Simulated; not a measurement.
**Geometry relaxation of AlNH₄Cl₂**

The run: geometry relaxation of AlNH₄Cl₂. Method and program: RKS PBE0-D4/def2-SVP.

The input holds or restrains some coordinates. It belongs to a series of runs on one base structure; here: pulled along the bonds that form and break, towards end A. Figures and captions count atoms from 1; the log counts them from 0 in places.

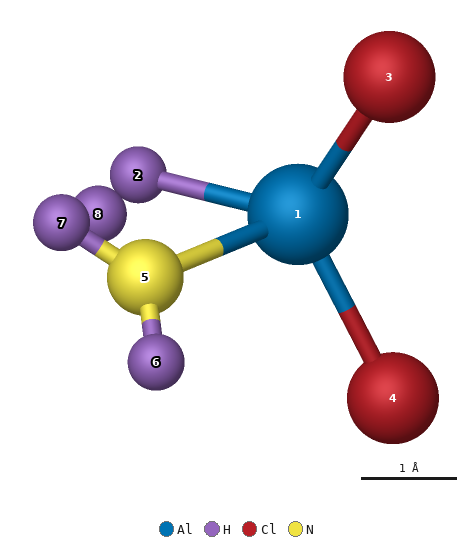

**Figure 1.** The input geometry (ball-and-stick view, seen at a tilt; atoms are numbered from 1 in the order of the input). Sticks mark near contacts. Bond lengths as drawn: Al–Cl 2.23 Å, Al–H 1.91 Å, Al–N 2.22 Å and H–N 1.06 Å.

**Input file**
```yaml
crystal:
  periodic: [false, false, false]
  atoms:
    - { symbol: Al, position_ang: [0.0, 0.0, 0.0] }
    - { symbol: H, position_ang: [0.0, 0.0, 1.91] }
    - { symbol: Cl, position_ang: [1.9312, 0.0, -1.115] }
    - { symbol: Cl, position_ang: [-1.9312, 0.0, -1.115] }
    - { symbol: "N", position_ang: [0.0928, -2.1047, 0.7] }
    - { symbol: H, position_ang: [-0.4256, -2.8627, 0.1705] }
    - { symbol: H, position_ang: [0.6555, -2.3517, 1.5637] }
    - { symbol: H, position_ang: [0.0453, -1.027, 1.8385] }
basis:
  gaussian: { orbitals: def2-SVP }
hamiltonian:
  xc: pbe0
  dispersion: d4
relax:
  f_tol: 0.15
  max_steps: 25
  restrain:
    - { distance: [0, 4], at: 3.12, k: 30.0 }
    - { distance: [7, 1], at: 1.86, k: 30.0 }
    - { distance: [0, 1], at: 1.56, k: 30.0 }
    - { distance: [7, 4], at: 1.06, k: 30.0 }
```

Hardware: 2 threads of Arm Neoverse V1, 24 GiB of memory available, shared host.

Command:
```bash
dft run input.yaml --threads 2 --pin off --max-ram 3072MiB --backend cpu --events-out ev --progress --plain --runs-dir out
```

**What the program printed**
```
The last accepted step is kept in [file] (removed where the run ends without a failure and the disk answers)
Engine: dft, aarch64-unknown-linux-gnu
Functional definition: PBE0
  parameter a = 0.25
  parameter kappa = 0.804
  parameter beta = 0.06672455060314922
  exchange = (1 - a)*pbe_x(kappa = kappa, mu = beta*pi^2/3) + a*exact_x
  correlation = pbe_c(beta = beta)
902 factors; integrals over basis functions are off by at most 3.5e-4 eV
mean field evaluation 1: about -33167.6877 eV, gradient 5.3e1 eV
mean field evaluation 2: about -33124.3351 eV, gradient 1.1e2 eV
mean field evaluation 4: about -33174.0784 eV, gradient 6.8e0 eV
mean field evaluation 8: about -33174.2276 eV, gradient 7.6e-1 eV
mean field evaluation 16: about -33174.2292 eV, gradient 2.9e-5 eV
mean field -33174.22918455 eV, -1219.1304362321 hartree, gradient 2.9e-5 eV, S^2 0.000000; 0 other end points of the search recorded, 0 dependent functions left out
the calculation of the forces begins
reference -33174.22921220 eV, -1219.1304372480 hartree; 29, 29 occupied and 59, 59 virtual orbitals, 902 factors
relax step   1: F+E_penalty+E_count = -33174.39500340 eV  Δ(F+E_penalty+E_count) = +0.000e0 eV  max|allowed force component| = 4.095e0 eV/Å  E_restraint = 28.18620288 eV  max|allowed force component, restraints' pulls added| = 3.445e1 eV/Å  Δτ_max = 0.0000 Å  (28 SCF iters, accepted)
  distance Al 0 - N 4 = 2.2200 Å
  distance H 7 - H 1 = 1.0305 Å
  distance Al 0 - H 1 = 1.9100 Å
  distance H 7 - N 4 = 1.5684 Å
these checks for a lower state are left out or cut short: starts, cluster_reference, orbital_swaps, neighbouring_geometries, increment
902 factors; integrals over basis functions are off by at most 4.9e-4 eV
mean field -33173.97421954 eV, -1219.1210664407 hartree, gradient 9.6e-6 eV, S^2 0.000000; 0 other end points of the search recorded, 0 dependent functions left out
[... from here on the field's lines of each further geometry are left out, up to the last ...]
relax step   2: F+E_penalty+E_count = -33174.12866110 eV  Δ(F+E_penalty+E_count) = +2.663e-1 eV  max|allowed force component| = 4.619e0 eV/Å  E_restraint = 13.46387500 eV  max|allowed force component, restraints' pulls added| = 2.311e1 eV/Å  Δτ_max = 0.1973 Å  (34 SCF iters, accepted)
relax step   3: F+E_penalty+E_count = -33174.77034579 eV  Δ(F+E_penalty+E_count) = -6.417e-1 eV  max|allowed force component| = 4.898e0 eV/Å  E_restraint = 4.50530098 eV  max|allowed force component, restraints' pulls added| = 1.112e1 eV/Å  Δτ_max = 0.1948 Å  (29 SCF iters, accepted)
relax step   4: F+E_penalty+E_count = -33175.85084065 eV  Δ(F+E_penalty+E_count) = -1.080e0 eV  max|allowed force component| = 3.525e0 eV/Å  E_restraint = 0.54243865 eV  max|allowed force component, restraints' pulls added| = 4.719e0 eV/Å  Δτ_max = 0.1975 Å  (28 SCF iters, accepted)
relax step   5: F+E_penalty+E_count = -33176.61795554 eV  Δ(F+E_penalty+E_count) = -7.671e-1 eV  max|allowed force component| = 1.785e0 eV/Å  E_restraint = 0.04910672 eV  max|allowed force component, restraints' pulls added| = 1.097e0 eV/Å  Δτ_max = 0.1999 Å  (27 SCF iters, accepted)
relax step   6: F+E_penalty+E_count = -33176.92055425 eV  Δ(F+E_penalty+E_count) = -3.026e-1 eV  max|allowed force component| = 1.306e0 eV/Å  E_restraint = 0.02108531 eV  max|allowed force component, restraints' pulls added| = 5.916e-1 eV/Å  Δτ_max = 0.2000 Å  (27 SCF iters, accepted)
relax step   7: F+E_penalty+E_count = -33176.96548675 eV  Δ(F+E_penalty+E_count) = -4.493e-2 eV  max|allowed force component| = 1.087e0 eV/Å  E_restraint = 0.01624978 eV  max|allowed force component, restraints' pulls added| = 2.235e-1 eV/Å  Δτ_max = 0.2000 Å  (27 SCF iters, accepted)
relax step   8: F+E_penalty+E_count = -33176.94534225 eV  Δ(F+E_penalty+E_count) = +2.014e-2 eV  max|allowed force component| = 1.262e0 eV/Å  E_restraint = 0.00976497 eV  max|allowed force component, restraints' pulls added| = 1.262e0 eV/Å  Δτ_max = 0.1914 Å  (28 SCF iters, rejected (line search))
relax step   9: F+E_penalty+E_count = -33176.98101793 eV  Δ(F+E_penalty+E_count) = -1.553e-2 eV  max|allowed force component| = 1.035e0 eV/Å  E_restraint = 0.01345486 eV  max|allowed force component, restraints' pulls added| = 1.436e-1 eV/Å  Δτ_max = 0.0957 Å  (27 SCF iters, accepted)
relax step  10: F+E_penalty+E_count = -33176.98904486 eV  Δ(F+E_penalty+E_count) = -8.027e-3 eV  max|allowed force component| = 1.057e0 eV/Å  E_restraint = 0.01324747 eV  max|allowed force component, restraints' pulls added| = 2.496e-1 eV/Å  Δτ_max = 0.0970 Å  (26 SCF iters, accepted)
the calculation of the forces begins
reference -33176.85644241 eV, -1219.2269861777 hartree; 29, 29 occupied and 59, 59 virtual orbitals, 902 factors
relax step  11: F+E_penalty+E_count = -33176.99567420 eV  Δ(F+E_penalty+E_count) = -6.629e-3 eV  max|allowed force component| = 1.002e0 eV/Å  E_restraint = 0.01264818 eV  max|allowed force component, restraints' pulls added| = 1.999e-2 eV/Å  Δτ_max = 0.1006 Å  (26 SCF iters, accepted)
  distance Al 0 - N 4 = 3.1061 Å
  distance H 7 - H 1 = 1.8734 Å
  distance Al 0 - H 1 = 1.5634 Å
  distance H 7 - N 4 = 1.0386 Å
902 factors; integrals over basis functions are off by at most 7.5e-4 eV
mean field evaluation 96: about -33176.8408 eV, gradient 5.7e-1 eV
```

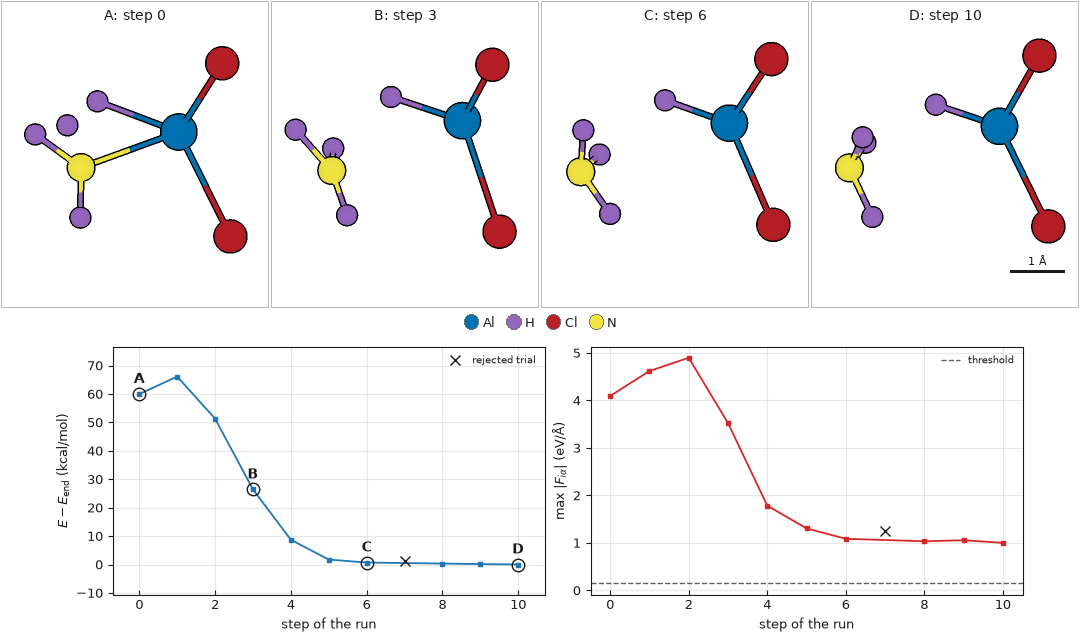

**Figure 2.** Frames of the restrained relaxation (ball-and-stick view, seen at a tilt) above the curves, on which the letters mark them (the first geometry is step 0 here and step 1 in the log).

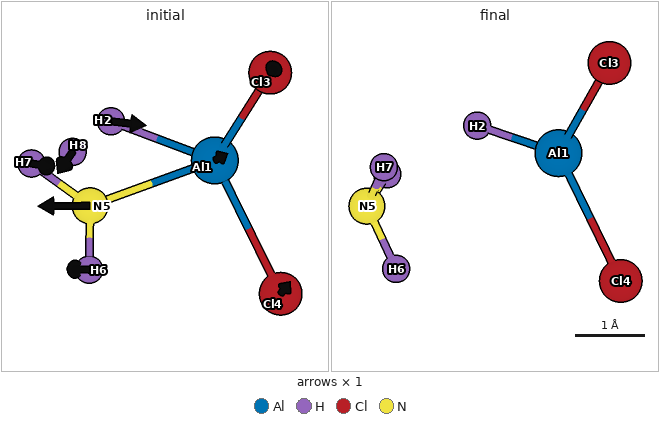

**Figure 3.** Before (left) and after (right) the restrained relaxation, at one scale (ball-and-stick view, seen at a tilt). The black arrows give the displacements, at true length. The energy falls by 60.0 kcal/mol in 10 geometry steps. The largest force component goes from 4.1 to 1 eV/Å. The line search rejected the trial step at point 7 (counted from 0) and went back. The largest move after the best rigid fit is that of N5, 0.79 Å. Largest moves by element: N 0.79 Å, H 0.75 Å, Cl 0.37 Å, Al 0.26 Å. Among the contacts that change: Al1–N5 2.220 → 3.106 Å, N5–H8 1.568 → 1.039 Å, Al1–H2 1.910 → 1.563 Å, Al1–Cl3 2.230 → 2.095 Å. New bonds form: N5–H8 (1.57 → 1.04 Å). Bonds break: Al1–N5 (2.22 → 3.11 Å). Among the angles that change: H6–N5–H7 120.0° → 110.4°. (Atoms are counted from 1 in the order of the input.)

```
mean field -33176.85641456 eV, -1219.2269851543 hartree, gradient 9.3e-6 eV, S^2 0.000000; 1 other end points of the search recorded, 0 dependent functions left out
the calculation of the forces begins
reference -33176.85644241 eV, -1219.2269861777 hartree; 29, 29 occupied and 59, 59 virtual orbitals, 902 factors
Total energy: -33176.99570204 eV, -1219.2321038747 hartree
Atom 0 at     0.022422     0.251496    -0.058427 Å, force     0.010862    -0.377013     0.090204 eV/Å
Atom 1 at    -0.127282     0.320812     1.496255 Å, force    -0.017467     0.402205     0.052538 eV/Å
Atom 2 at     1.903617     0.362868    -0.972674 Å, force    -0.005795    -0.003759     0.011070 eV/Å
Atom 3 at    -1.669336     0.083026    -1.282054 Å, force     0.001531    -0.002283    -0.004443 eV/Å
Atom 4 at     0.040663    -2.503027     1.376891 Å, force    -0.046716     0.982853     0.037032 eV/Å
Atom 5 at    -0.694721    -2.708282     0.704690 Å, force     0.001357     0.001469     0.006497 eV/Å
Atom 6 at     0.955947    -2.617408     0.947883 Å, force    -0.014643    -0.001549    -0.009859 eV/Å
Atom 7 at    -0.063310    -1.535586     1.740136 Å, force     0.070870    -1.001923    -0.183039 eV/Å
Dipole moment:     0.008602     0.047074     0.077129 e Å
```

**Trajectory as extended XYZ (Å, eV, eV/Å), 11 frames, from step=1 to step=11**
```
8
Properties=species:S:1:pos:R:3:forces:R:3 step=1 energy=-33174.39500
Al    0.0000    0.0000    0.0000    0.6382  -4.0946  -0.3324
H     0.0000    0.0000    1.9100    0.3154  -0.2539  -0.3771
Cl    1.9312    0.0000   -1.1150   -1.4098   0.7411   0.8325
Cl   -1.9312    0.0000   -1.1150    1.5014   0.4268   1.1015
N     0.0928   -2.1047    0.7000    0.1638   2.3623   0.6177
H    -0.4256   -2.8627    0.1705    0.6049   0.8700   1.7034
H     0.6555   -2.3517    1.5637   -0.0983  -0.8800  -2.0358
H     0.0453   -1.0270    1.8385   -1.7157   0.8283  -1.5099
8
Properties=species:S:1:pos:R:3:forces:R:3 step=2 energy=-33174.12866
Al   -0.0010    0.1320    0.0157    0.5838  -3.0230   0.2634
H    -0.0029    0.1330    1.8394    0.1351   0.3861  -1.2410
Cl    1.9181    0.0089   -1.1071   -1.4083   0.6642   0.7882
Cl   -1.9177    0.0059   -1.1047    1.4389   0.3860   0.9626
N     0.0856   -2.1779    0.7924    0.0692   4.6190   0.5666
H    -0.4219   -2.8658    0.1881   -0.0466   0.6038   1.9594
H     0.6712   -2.3754    1.5713    1.8086  -2.6024  -0.3026
H     0.0365   -1.2068    1.7577   -2.5808  -1.0337  -2.9964
8
Properties=species:S:1:pos:R:3:forces:R:3 step=3 energy=-33174.77035
Al    0.0002    0.2806    0.0297    0.4301  -2.4423   0.0292
H    -0.0020    0.2492    1.7532    0.0041   0.8482  -1.3468
Cl    1.9003    0.0172   -1.0978   -1.3824   0.6952   0.7539
Cl   -1.8997    0.0104   -1.0938    1.3923   0.4632   0.8601
N     0.0866   -2.2407    0.8861   -1.0286   4.8983   0.2262
H    -0.4285   -2.8588    0.2162    0.1456   0.8821   2.0153
H     0.7154   -2.4259    1.5843    3.3289  -3.6122   0.8329
H    -0.0045   -1.3783    1.6748   -2.8899  -1.7325  -3.3706
8
Properties=species:S:1:pos:R:3:forces:R:3 step=4 energy=-33175.85084
Al    0.0034    0.4468    0.0189    0.2585  -2.3212  -0.7525
H     0.0095    0.3476    1.6219   -0.0432   0.8266  -0.3990
Cl    1.8603    0.0505   -1.0776   -1.0821   0.7383   0.5629
Cl   -1.8579    0.0316   -1.0726    1.1148   0.5891   0.6535
N     0.0458   -2.3279    0.9860    3.3138   2.4098   3.5248
H    -0.4279   -2.8260    0.2745   -0.5966  -0.4658  -0.1021
H     0.8539   -2.5596    1.6202   -0.7085  -1.5710  -2.2149
H    -0.1192   -1.5090    1.5813   -2.2569  -0.2059  -1.2726
8
Properties=species:S:1:pos:R:3:forces:R:3 step=5 energy=-33176.61796
Al    0.0334    0.4503   -0.0266    0.0090  -1.5234  -0.4249
H     0.0082    0.3881    1.5264    0.0090   0.6690   0.2653
Cl    1.8380    0.1542   -1.0903   -0.2653   0.4022   0.0982
Cl   -1.7946    0.1002   -1.0556    0.3865   0.3419   0.1485
N     0.0164   -2.4180    1.1620   -0.1278   1.5978   0.8168
H    -0.3970   -2.8674    0.3365    0.3432   0.6410   0.7859
H     0.9416   -2.6498    1.5065   -0.1405  -0.3435  -0.6266
H    -0.2780   -1.5036    1.5938   -0.2142  -1.7850  -1.0632
8
Properties=species:S:1:pos:R:3:forces:R:3 step=6 energy=-33176.92055
Al    0.0708    0.2756   -0.0337   -0.1832  -0.3857  -0.2485
H    -0.0365    0.3724    1.5185    0.1633   0.3553   0.1396
Cl    1.8621    0.2854   -1.1350   -0.1506   0.0313   0.1565
Cl   -1.7588    0.1252   -1.0735    0.2422   0.0227   0.0239
N    -0.0566   -2.5025    1.3279   -0.1318   1.2896   0.1874
H    -0.4064   -2.7616    0.4090   -0.0359   0.0619   0.0120
H     0.9471   -2.6401    1.3833    0.1199  -0.0688  -0.1466
H    -0.2537   -1.5005    1.5562   -0.0238  -1.3062  -0.1242
8
Properties=species:S:1:pos:R:3:forces:R:3 step=7 energy=-33176.96549
Al    0.0670    0.2686   -0.0461   -0.0640  -0.4569   0.0089
H    -0.0334    0.3235    1.5115    0.0976   0.4370   0.0858
Cl    1.8849    0.2948   -1.0926   -0.0728   0.0341   0.0739
Cl   -1.7237    0.1025   -1.1275    0.0696   0.0316  -0.0428
N    -0.0241   -2.4999    1.3529    0.0112   0.9825  -0.0903
H    -0.5102   -2.7533    0.4922    0.0304   0.0525   0.1432
H     0.9873   -2.5464    1.2112   -0.2235   0.0065  -0.0228
H    -0.2798   -1.5359    1.6511    0.1514  -1.0873  -0.1559
8
Properties=species:S:1:pos:R:3:forces:R:3 step=8 energy=-33176.94534 accepted=F
Al    0.0387    0.2521   -0.0532   -0.0242  -0.3900   0.0881
H    -0.0591    0.3112    1.5071   -0.0257   0.4188   0.0323
Cl    1.8898    0.3372   -1.0255    0.0380   0.0004   0.0055
Cl   -1.6812    0.1107   -1.2433    0.0095   0.0042   0.0293
N     0.0201   -2.5056    1.3845    0.2750   0.7337  -1.0658
H    -0.6469   -2.7690    0.6252    0.7388   0.2981   0.7790
H     1.0060   -2.5363    1.0249   -1.2616   0.0743   0.4015
H    -0.1995   -1.5464    1.7330    0.2501  -1.1393  -0.2699
8
Properties=species:S:1:pos:R:3:forces:R:3 step=9 energy=-33176.98102
Al    0.0484    0.2565   -0.0522   -0.0233  -0.3839   0.0446
H    -0.0560    0.3206    1.5058    0.0388   0.4082   0.0653
Cl    1.8872    0.3163   -1.0561   -0.0315   0.0069   0.0431
Cl   -1.7074    0.1204   -1.1894    0.0333   0.0044  -0.0168
N     0.0007   -2.5044    1.3691   -0.0410   0.9700  -0.0897
H    -0.5720   -2.7596    0.5650    0.0323   0.0327   0.0997
H     0.9903   -2.5562    1.1253   -0.1436  -0.0036  -0.0023
H    -0.2232   -1.5396    1.6851    0.1350  -1.0347  -0.1439
8
Properties=species:S:1:pos:R:3:forces:R:3 step=10 energy=-33176.98905
Al    0.0297    0.2517   -0.0600    0.0128  -0.3831   0.1011
H    -0.0833    0.3165    1.4977   -0.0174   0.4117   0.0562
Cl    1.8946    0.3290   -1.0103   -0.0051  -0.0006   0.0036
Cl   -1.6926    0.1178   -1.2452    0.0128  -0.0019  -0.0047
N     0.0266   -2.5043    1.3751   -0.0868   0.9253  -0.2081
H    -0.6366   -2.7450    0.6330    0.1889   0.0847   0.2246
H     0.9871   -2.5667    1.0290   -0.2496   0.0204   0.0562
H    -0.1576   -1.5451    1.7335    0.1443  -1.0566  -0.2289
8
Properties=species:S:1:pos:R:3:forces:R:3 step=11 energy=-33176.99567
Al    0.0224    0.2515   -0.0584    0.0109  -0.3770   0.0902
H    -0.1273    0.3208    1.4963   -0.0175   0.4022   0.0525
Cl    1.9036    0.3629   -0.9727   -0.0058  -0.0038   0.0111
Cl   -1.6693    0.0830   -1.2821    0.0015  -0.0023  -0.0044
N     0.0407   -2.5030    1.3769   -0.0467   0.9829   0.0370
H    -0.6947   -2.7083    0.7047    0.0014   0.0015   0.0065
H     0.9559   -2.6174    0.9479   -0.0146  -0.0015  -0.0099
H    -0.0633   -1.5356    1.7401    0.0709  -1.0019  -0.1830
```

**Summary**

| quantity | value |
| --- | --- |
| outcome | converged under the restraints of the input |
| total energy | −33176.9957 eV |
| mean-field energy | −33176.8564 eV |
| largest force (length of the vector) at the end, held atoms and coordinates included | 1.021 eV/Å |
| wall time | 25 s (CPU time 48 s) |
| peak memory | 0.18 GiB |
